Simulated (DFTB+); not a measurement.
# Energy and gradient calculation of B₃P₃H₁₂

System: B₃P₃H₁₂.
Method: GFN1-xTB, R-SCC, dispersion built in (DFTB+ 25.1).

The geometry comes from this level: GFN2-xTB.

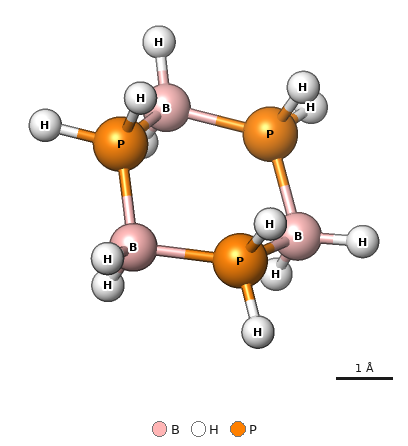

The structure (ball-and-stick view, seen at a tilt). Bond lengths as drawn: B–H 1.19 Å, B–P 1.93 Å and H–P 1.39 to 1.40 Å.

### Input file (dftb_in.hsd)
```
Geometry = GenFormat {
  <<< "geo.gen"
}
Hamiltonian = xTB {
  Method = "GFN1-xTB"
  Charge = 0
  SCCTolerance = 1e-07
  Filling = Fermi {
    Temperature [K] = 300
  }
}
Analysis = {
  PrintForces = Yes
}
Options = {
  WriteResultsTag = Yes
}
InputVersion = 25.1
```

### File geo.gen
```
18 C
B H P
   1  1     -1.903760      0.320800     -0.356840
   2  2     -2.438050     -0.460330      0.367860
   3  2     -2.652500      0.979680     -1.001760
   4  3     -0.743680      1.437140      0.712120
   5  1      0.698270      0.637520      1.719540
   6  2      1.384110      1.470950      2.215350
   7  2      0.224230     -0.132140      2.496590
   8  3      1.681640     -0.374130      0.398930
   9  1      0.760340     -1.667200     -0.703590
  10  2      1.481980     -2.104930     -1.539050
  11  2      0.284150     -2.491640      0.013580
  12  3     -0.682670     -0.654040     -1.493280
  13  2     -0.237710      2.468040     -0.080470
  14  2     -1.499950      2.262480      1.534810
  15  2      2.800930     -0.955860      0.981760
  16  2      2.398080      0.501930     -0.416410
  17  2     -0.165340      0.208370     -2.460580
  18  2     -1.390070     -1.446650     -2.388540
```

Machine: 1 thread of AMD EPYC (Zen 5), 32 GiB of memory available, shared host.

Launched with:
```bash
dftb+ > output.log
```

### Log
```
|  DFTB+ development version (commit: a23bfb2)

Reading input file 'dftb_in.hsd'
Parser version: 14

--------------------------------------------------------------------------------

Processed input in HSD format written to 'dftb_pin.hsd'

Starting initialization...
--------------------------------------------------------------------------------
OpenMP threads:              1
Chosen random seed:          127882980
Current stacksize:           unlimited
Mode:                        Static calculation
Self consistent charges:     Yes
SCC-tolerance:                 0.100000E-06
Max. scc iterations:                    100
Shell resolved Hubbard:      Yes
Spin polarisation:           No
Nr. of up electrons:            18.000000
Nr. of down electrons:          18.000000
Periodic boundaries:         No
Electronic solver:           Relatively robust
Mixer:                       Broyden mixer
Mixing parameter:                  0.200000
Nr. of chrg. vec. in memory:            100
Max. SCC-cycles:                        100
tblite library version:      0.3.0
-> parametrization:          GFN1-xTB
-> repulsion:                Yes
-> dispersion:               Yes
-> halogen bonding:          Yes
-> electrostatics:           Yes
   -> isotropic:             Yes
   -> anisotropic:           No
   -> third-order:           Yes
Electronic temperature:              0.950045E-03 H      0.258520E-01 eV
Initial charges:             Set automatically (system chrg:   0.000E+00)
Included shells:             B:  s, p
                             H:  s, s2
                             P:  s, p, d
Extra options:
                             Mulliken analysis
                             Force calculation
Force type                   original

--------------------------------------------------------------------------------

***  Geometry step: 0

 iSCC Total electronic   Diff electronic      SCC error
    1   -0.18652939E+02    0.00000000E+00    0.11921456E+01
    2   -0.18715265E+02   -0.18652939E+02    0.90860860E+00
    3   -0.18716281E+02   -0.62326069E-01    0.29604612E+00
    4   -0.18718134E+02   -0.10161516E-02    0.28040648E-01
    5   -0.18718655E+02   -0.18525161E-02    0.82852851E-02
    6   -0.18718678E+02   -0.52172618E-03    0.37820639E-02
    7   -0.18718682E+02   -0.22272576E-04    0.10024884E-03
    8   -0.18718682E+02   -0.41042002E-05    0.39351298E-04
    9   -0.18718682E+02   -0.99268824E-08    0.90108973E-05
   10   -0.18718682E+02   -0.64047967E-09    0.52422004E-05
   11   -0.18718682E+02    0.60396133E-13    0.83257050E-06
   12   -0.18718682E+02   -0.24691360E-11    0.31600559E-06
   13   -0.18718682E+02   -0.18829382E-12    0.60126526E-07

Total Energy:                      -18.5438933313 H         -504.6050 eV
Extrapolated to 0K:                -18.5438933313 H         -504.6050 eV
Total Mermin free energy:          -18.5438933313 H         -504.6050 eV
Force related energy:              -18.5438933313 H         -504.6050 eV

--------------------------------------------------------------------------------
--------------------------------------------------------------------------------
SCC                                    +       0.01 ( 59.7%)       0.02 ( 71.9%)
--------------------------------------------------------------------------------
Missing                                +       0.01 ( 40.3%)       0.01 ( 28.1%)
Total                                  =       0.02 (100.0%)       0.03 (100.0%)
--------------------------------------------------------------------------------
```

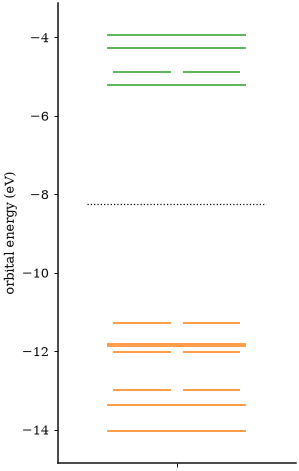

Orbital energies near the frontier; the dotted line parts filled from empty levels, and levels within 0.02 eV of each other stand side by side. Highest filled −11.28 eV, lowest empty −5.22 eV, 6.06 eV apart.

### Results in brief

```csv
quantity,value
outcome,converged
Mermin free energy,−18.543893 hartree
basis functions,63
largest force,0.672 eV/Å
HOMO,−11.28 eV
LUMO,−5.22 eV
dipole moment,3.26 D
peak memory,0.07 GiB
```

### Remarks

Settings chosen away from the usual ones: scf_conv.

The DFTB+ run behind this (18 atoms in its input) took 0.06 s (wall time) on one thread of AMD EPYC 9R45 (Zen 5). The machine was shared, so the time is rough.
